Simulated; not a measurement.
# The crystal structure of LuAs

LuAs, hexagonal, space group P6₃/mmc (No. 194), with a = 4.830 Å and c = 5.637 Å. Cell and atoms were relaxed with PBE.

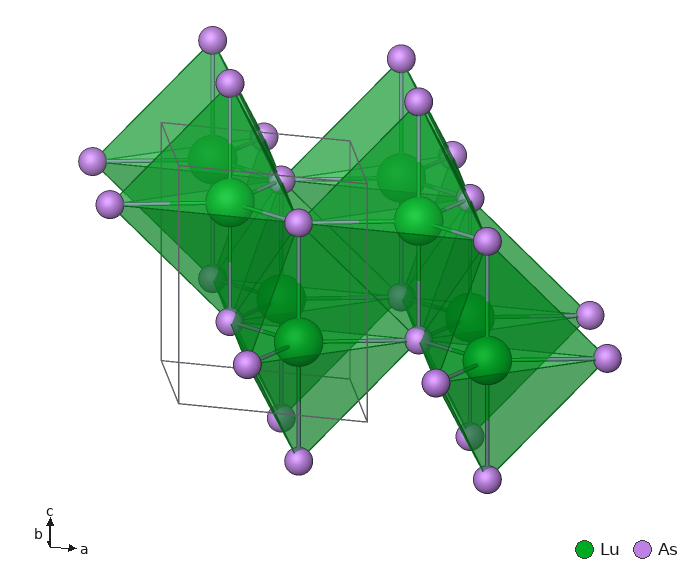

The Lu atoms sit inside the shaded polyhedra. The frame is the conventional cell. Atoms beyond the cell are drawn where they complete the neighbours of those inside.

Each Lu has five As neighbours, 2.79–2.82 Å away, at the corners of a trigonal bipyramid. The LuAs₅ trigonal bipyramids share edges and corners with one another. Each As is bound to five Lu. Taken together, the bonds run through the whole crystal in three dimensions.

The conventional cell holds 2 formula units in 113.9 Å³, which makes a density of 7.29 g/cm³. The structure was constructed for the calculation and doesn't come from an experiment.

Run time: 62 s on 2 threads of AMD EPYC 9R45 (Zen 5), shared host (cell relaxation, PBE, LuAs, 4 atoms, k-mesh 12×12×8, cutoff 420 eV).
